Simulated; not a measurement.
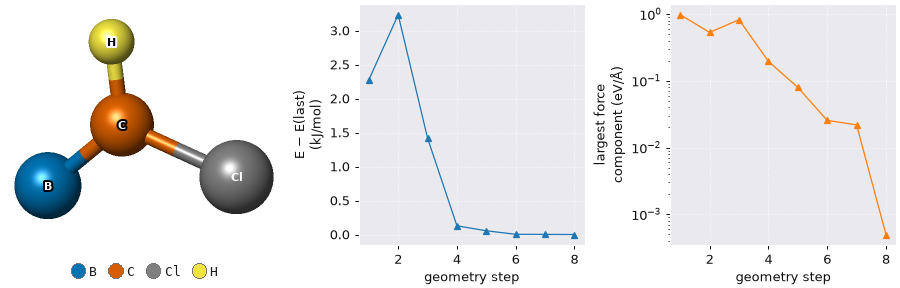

Beside the plot: the molecule at the start.

History of a geometry optimisation.

- system: CHBCl, multiplicity 2
- method: UKS PBE0-D4/def2-TZVP

### How did the optimisation end?

The optimisation met its thresholds at geometry 8, counting the start as the first. The energy fell by about 2.3 kJ/mol from the first step to the last, with a rise at step 2. The largest force on an atom goes from about 0.98 eV/Å at the start to 5 × 10⁻⁴ eV/Å at the end.

### By which step was nine tenths of the energy gained?

By step 4 of 8.

Time and hardware: the PBE0-D4/def2-TZVP run behind this (4 atoms in its input) took 8.5 s on 2 threads of AMD EPYC 9R45. The host was shared with other jobs. The program was a development build.
